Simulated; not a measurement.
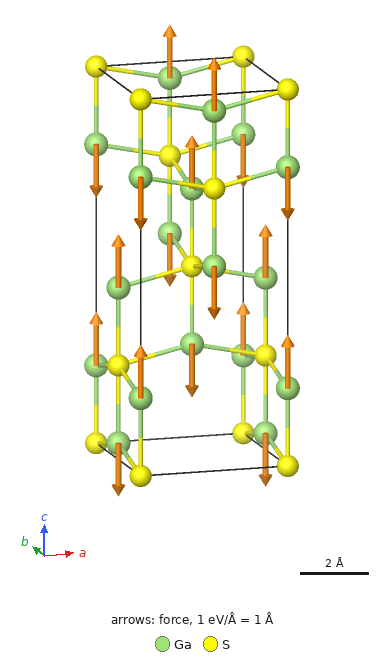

Starting geometry of solid Ga₂S (built on the anatase_141 type) (coarse preliminary run) with the computed forces as orange arrows. Style: ball-and-stick. Shown: the conventional cell (2 times the calculation's cell), slightly off an axis. Lengths and directions refer to the drawn axes.

Case: anti-anatase type (I4_1/amd, No. 141).

These are results of DFT PBE, scalar-relativistic, plane waves, PAW, not measurements.

Input
```yaml
crystal:
  lattice:
    - [-2.2687960945, 2.2687960945, 5.7028602492]
    - [2.2687960945, -2.2687960945, 5.7028602492]
    - [2.2687960945, 2.2687960945, -5.7028602492]
  atoms:
    - { symbol: Ga, position: [0.2066, 0.2066, 0.0] }
    - { symbol: Ga, position: [0.9566, 0.4566, 0.5] }
    - { symbol: Ga, position: [0.5434, 0.0434, 0.5] }
    - { symbol: Ga, position: [0.7934, 0.7934, 0.0] }
    - { symbol: S, position: [0.0, 0.0, 0.0] }
    - { symbol: S, position: [0.75, 0.25, 0.5] }
basis:
  ecutwfc: 420
kpoints:
  mp_grid: { grid: [6, 6, 6] }
hamiltonian:
  xc: pbe
scf:
  occupations: { method: gaussian, width: 0.1 }
  lower_state_search: "off"
output:
  forces: true
  stress: true
  eigenvalues: true
relax:
  adjacent_minimum: "off"
  f_tol: 0.04
  max_steps: 70
  cell: { stress_tol: 0.4 }
```

Command:
```bash
dft run input.yaml --threads 1 --pin off --max-ram 2560MiB --backend cpu --events-out ev --progress --plain --runs-dir out
```

What follows when this structure is relaxed?

Answer. It isn't relaxed: the largest force vector, on Ga atoms, is 1.62 eV/Å. The atoms end up moving mostly along the starting forces (cosine between the two patterns 1.00). The largest moves relative to the cell, 0.94 Å, are those of Ga1, Ga2, Ga3 and Ga4. Ga2 goes along +c. S stays in place. Cell: a = b 4.538 → 5.189 Å (+14.4 %), c 11.406 → 8.118 Å (−28.8 %). Volume −6.9 %. Some distances before and after: Ga1–S6 2.322 → 2.659 Å, Ga1–S5 2.356 → 2.613 Å. Bond angles that change, for instance: S5–Ga4–S6 102.3° → 77.3°, Ga1–S5–Ga2 102.3° → 77.3°, Ga1–S5–Ga3 77.7° → 102.7°. The space group stays I4_1/amd (No. 141). After 11 accepted moves (14 points after the start) the energy has fallen by 5.403 eV per cell of the calculation. Largest force component: 1.6 eV/Å at the start, 0.00068 eV/Å at the end. The pressure goes from 20.91 to 0.10 GPa. The line search rejected the trial step at point 10 of the run. The SCF was repeated twice at an unchanged geometry on a basis and grid sized afresh for the cell, which shifted the energy by 22.8 meV per cell of the calculation at most.

The PBE cell relaxation behind this (6 atoms in its input) took 4.9 min of wall time on one thread of AMD EPYC (Zen 3), with a peak memory of 0.46 GiB. The host was shared, so the time is rough. The program was a development build.
